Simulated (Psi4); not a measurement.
**Single-point calculation, with input and output: C$_{3}$H$_{6}$Sn**

System: C$_{3}$H$_{6}$Sn, SMILES C#[C][SnH2][CH3].
Method: HF/def2-TZVP, RHF, core potentials def2 (Psi4 1.11).

The geometry comes from this level: PBE0-D4/def2-TZVP.

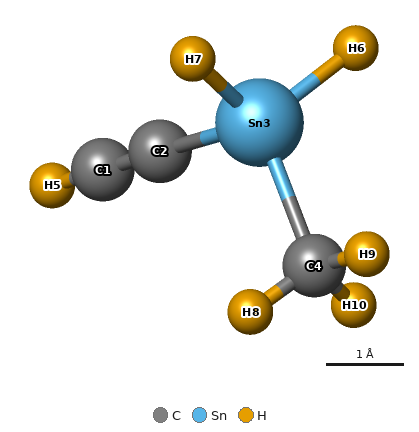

The structure as given in the input (ball-and-stick view, seen at a tilt; atoms are numbered from 1 in the order of the input). Sticks mark near contacts. Bond lengths as drawn: C–C 1.21 Å, C–H 1.07 to 1.09 Å, C–Sn 2.09 to 2.13 Å and H–Sn 1.71 Å.

## Input file (c3h6sn.py)
```python
import psi4

psi4.set_memory('1600 MB')
psi4.set_num_threads(1)
psi4.core.set_output_file('run.log', False)

mol = psi4.geometry("""
C      2.524000    -0.118200    -1.254200
C      1.421600     0.218900    -0.896600
Sn    -0.488000     0.769500    -0.254800
C     -1.171600    -0.724600     1.104700
H      3.498000    -0.412500    -1.572500
H     -0.356900     2.296100     0.495100
H     -1.483700     0.872400    -1.636100
H     -1.203500    -1.689500     0.599400
H     -2.169100    -0.475900     1.467200
H     -0.487700    -0.787400     1.950700
symmetry c1
""")

psi4.set_options(dict(basis='def2-TZVP', reference='rhf', scf_type='df', guess='huckel'))

e, wfn = psi4.energy('scf', molecule=mol, return_wfn=True)
print('E =', round(e, 9))
```

Run on 1 thread of AMD EPYC (Zen 2), 12 GiB of memory available, shared host.

Launched with:
```bash
python c3h6sn.py
```

## Log
```
=> Loading Basis Set <=

    Name: DEF2-TZVP
    Role: ORBITAL
    Keyword: BASIS

    !!!  WARNING: ECP capability is in beta. Please check occupations closely.  !!!

         ---------------------------------------------------------
                                   SCF
                              RHF Reference
                        1 Threads,   1525 MiB Core
         ---------------------------------------------------------

  ==> Geometry <==

    Molecular point group: c1
    Full point group: C1

    Geometry (in Angstrom), charge = 0, multiplicity = 1:

       Center              X                  Y                   Z               Mass
    ------------   -----------------  -----------------  -----------------  -----------------
         C            2.693463142288    -0.640460247958    -0.996154321910    12.000000000000
         C            1.591063142288    -0.303360247958    -0.638554321910    12.000000000000
         SN          -0.318536857712     0.247239752042     0.003245678090   119.902201630000
         C           -1.002136857712    -1.246860247958     1.362745678090    12.000000000000
         H            3.667463142288    -0.934760247958    -1.314454321910     1.007825032230
         H           -0.187436857712     1.773839752042     0.753145678090     1.007825032230
         H           -1.314236857712     0.350139752042    -1.378054321910     1.007825032230
         H           -1.034036857712    -2.211760247958     0.857445678090     1.007825032230
         H           -1.999636857712    -0.998160247958     1.725245678090     1.007825032230
         H           -0.318236857712    -1.309660247958     2.208745678090     1.007825032230

  Running in c1 symmetry.

  Rotational constants: A =      0.27393  B =      0.08345  C =      0.06677 [cm^-1]
  Rotational constants: A =   8212.21767  B =   2501.71335  C =   2001.68916 [MHz]
  Nuclear repulsion =  168.574616853188161

  Charge       = 0
  Multiplicity = 1
  Electrons    = 46
  Nalpha       = 23
  Nbeta        = 23

  ==> Algorithm <==

  SCF Algorithm Type is DF.
  DIIS enabled.
  MOM disabled.
  Fractional occupation disabled.
  Guess Type is HUCKEL.
  Energy threshold   = 1.00e-06
  Density threshold  = 1.00e-06
  Integral threshold = 1.00e-12

  ==> Primary Basis <==

  Basis Set: DEF2-TZVP
    Blend: DEF2-TZVP
    Number of shells: 73
    Number of basis functions: 179
    Number of Cartesian functions: 203
    Spherical Harmonics?: true
    Max angular momentum: 3

  Core potential: DEF2-TZVP
    Number of shells: 4
    Number of ECP primitives: 18
    Number of ECP core electrons: 28
    Max angular momentum: 3

   => Loading Basis Set <=

    Name: (DEF2-TZVP AUX)
    Role: JKFIT
    Keyword: DF_BASIS_SCF

  ==> Integral Setup <==

  DFHelper Memory: AOs need 0.137 GiB; user supplied 1.118 GiB.
  SCF_SUBTYPE=INCORE selected. In-core MEM_DF algorithm will be used.
  Using in-core AOs.

  ==> MemDFJK: Density-Fitted J/K Matrices <==

    J tasked:                   Yes
    K tasked:                   Yes
    wK tasked:                   No
    Memory [MiB]:              1144
    Algorithm:                 Core
    Schwarz Cutoff:           1E-12
    Mask sparsity (%):       3.9574
    Fitting Condition:        1E-10

   => Auxiliary Basis Set <=

  Basis Set: (DEF2-TZVP AUX)
    Blend: DEF2-UNIVERSAL-JKFIT
    Number of shells: 157
    Number of basis functions: 551
    Number of Cartesian functions: 696
    Spherical Harmonics?: true
    Max angular momentum: 5

  Minimum eigenvalue in the overlap matrix is 2.4775831016E-05.
  Reciprocal condition number of the overlap matrix is 3.5295272333E-06.
    Using symmetric orthogonalization.

  ==> Pre-Iterations <==

 WARNING: Atomic UHF is not converging! Try casting from a smaller basis or call Rob at CCMST.
   -------------------------------------------------------
    Irrep   Nso     Nmo     Nalpha   Nbeta   Ndocc  Nsocc
   -------------------------------------------------------
     A        179     179      23      23      23       0
   -------------------------------------------------------
    Total     179     179      23      23      23       0
   -------------------------------------------------------

  ==> Iterations <==

                           Total Energy        Delta E     RMS |[F,P]|

   @DF-RHF iter   1:  -329.20936548527720   -3.29209e+02   1.08109e-02 DIIS/ADIIS
   @DF-RHF iter   2:  -330.27315955510619   -1.06379e+00   2.94594e-03 DIIS/ADIIS
   @DF-RHF iter   3:  -330.39446775100066   -1.21308e-01   9.60743e-04 DIIS/ADIIS
   @DF-RHF iter   4:  -330.41105060326765   -1.65829e-02   2.27981e-04 DIIS/ADIIS
   @DF-RHF iter   5:  -330.41206618190301   -1.01558e-03   9.52964e-05 DIIS
   @DF-RHF iter   6:  -330.41229273534924   -2.26553e-04   2.97821e-05 DIIS
   @DF-RHF iter   7:  -330.41231039887134   -1.76635e-05   6.80743e-06 DIIS
   @DF-RHF iter   8:  -330.41231223567104   -1.83680e-06   1.36890e-06 DIIS
   @DF-RHF iter   9:  -330.41231233961412   -1.03943e-07   5.23859e-07 DIIS
  Energy and wave function converged.

  ==> Post-Iterations <==

    Orbital Energies [Eh]
    ---------------------

    Doubly Occupied:

       1A    -11.228239     2A    -11.223829     3A    -11.215941
       4A     -5.861748     5A     -4.052465     6A     -4.051222
       7A     -4.050284     8A     -1.324952     9A     -1.321427
      10A     -1.320915    11A     -1.315066    12A     -1.314934
      13A     -1.011106    14A     -0.938268    15A     -0.734595
      16A     -0.668066    17A     -0.567440    18A     -0.565825
      19A     -0.496367    20A     -0.452324    21A     -0.431201
      22A     -0.390585    23A     -0.386684

    Virtual:

      24A      0.091280    25A      0.105652    26A      0.129038
      27A      0.148603    28A      0.151369    29A      0.164338
      30A      0.174420    31A      0.179966    32A      0.218837
      33A      0.222147    34A      0.242499    35A      0.247454
      36A      0.271897    37A      0.296384    38A      0.312827
      39A      0.313333    40A      0.318949    41A      0.368673
      42A      0.380218    43A      0.391945    44A      0.445235
      45A      0.447738    46A      0.449890    47A      0.464564
      48A      0.504203    49A      0.508908    50A      0.539912
      51A      0.545146    52A      0.552584    53A      0.586685
      54A      0.604749    55A      0.615997    56A      0.640778
      57A      0.670480    58A      0.728465    59A      0.766025
      60A      0.794242    61A      0.794386    62A      0.799917
      63A      0.820477    64A      0.855485    65A      0.882737
      66A      0.918193    67A      0.919384    68A      0.964028
      69A      1.042097    70A      1.082627    71A      1.085230
      72A      1.099007    73A      1.126236    74A      1.139779
      75A      1.175017    76A      1.197230    77A      1.204902
      78A      1.223199    79A      1.248938    80A      1.253825
      81A      1.282623    82A      1.321397    83A      1.327284
      84A      1.343280    85A      1.353929    86A      1.402813
      87A      1.505095    88A      1.540644    89A      1.612147
      90A      1.729715    91A      1.736968    92A      1.755793
      93A      1.788173    94A      1.802764    95A      1.810391
      96A      1.831735    97A      1.857517    98A      1.923576
      99A      1.928476   100A      1.929662   101A      1.967776
     102A      2.004920   103A      2.005527   104A      2.031146
     105A      2.132774   106A      2.171531   107A      2.195924
     108A      2.242812   109A      2.321065   110A      2.380427
     111A      2.423800   112A      2.448602   113A      2.464379
     114A      2.528467   115A      2.551241   116A      2.583659
     117A      2.602606   118A      2.661995   119A      2.664171
     120A      2.692033   121A      2.706824   122A      2.727654
     123A      2.757353   124A      2.795087   125A      2.807458
     126A      2.827272   127A      2.853624   128A      2.867712
     129A      2.883370   130A      2.890532   131A      2.896826
     132A      2.937886   133A      2.954617   134A      3.030062
     135A      3.118485   136A      3.138292   137A      3.139611
     138A      3.152102   139A      3.190862   140A      3.235435
     141A      3.254216   142A      3.259227   143A      3.350257
     144A      3.351348   145A      3.427344   146A      3.445770
     147A      3.464534   148A      3.477065   149A      3.484086
     150A      3.486548   151A      3.553347   152A      3.610531
     153A      3.623284   154A      3.677603   155A      3.764525
     156A      3.862269   157A      3.867877   158A      3.886566
     159A      3.965398   160A      3.981863   161A      4.102025
     162A      4.112245   163A      4.373420   164A      4.588600
     165A      4.597435   166A      4.608050   167A      4.775023
     168A      5.009235   169A      5.014926   170A      5.216327
     171A      5.694752   172A     23.203667   173A     23.247890
     174A     23.862621   175A     37.338031   176A     37.559327
     177A     37.733600   178A     38.053052   179A    114.229205

    Final Occupation by Irrep:
              A
    DOCC [    23 ]
    NA   [    23 ]
    NB   [    23 ]

  @DF-RHF Final Energy:  -330.41231233961412

   => Energetics <=

    Nuclear Repulsion Energy =            168.5746168531881608
    One-Electron Energy =                -868.1270075653085314
    Two-Electron Energy =                 369.1400783725061956
    Total Energy =                       -330.4123123396141182

Computation Completed

Properties will be evaluated at   0.000000,   0.000000,   0.000000 [a0]

Properties computed using the SCF density matrix

 Multipole Moments:

 ------------------------------------------------------------------------------------
     Multipole            Electronic (a.u.)      Nuclear  (a.u.)        Total (a.u.)
 ------------------------------------------------------------------------------------

 L = 1.  Multiply by 2.5417464519 to convert [e a0] to [Debye]
 Dipole X            :        -21.9269794           21.7326149           -0.1943645
 Dipole Y            :         20.6650348          -20.8534517           -0.1884169
 Dipole Z            :         -2.2123031            2.4409615            0.2286584
 Magnitude           :                                                    0.3543489

 ------------------------------------------------------------------------------------

	total time  =          4 seconds =       0.07 minutes
```

## Standard output
```
E = -330.41231234
```

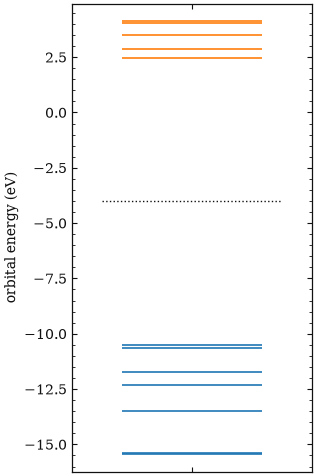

Orbital energies near the frontier; the dotted line parts filled from empty levels, and levels within 0.02 eV of each other stand side by side. Highest filled −10.52 eV, lowest empty 2.48 eV, 13.00 eV apart.

## Results in brief

```tsv
quantity	value
outcome	converged
total energy	−330.412312 hartree
basis functions	179
HOMO	−10.52 eV
LUMO	2.48 eV
dipole moment	0.90 D
wall time	5.7 s
peak memory	0.35 GiB
```
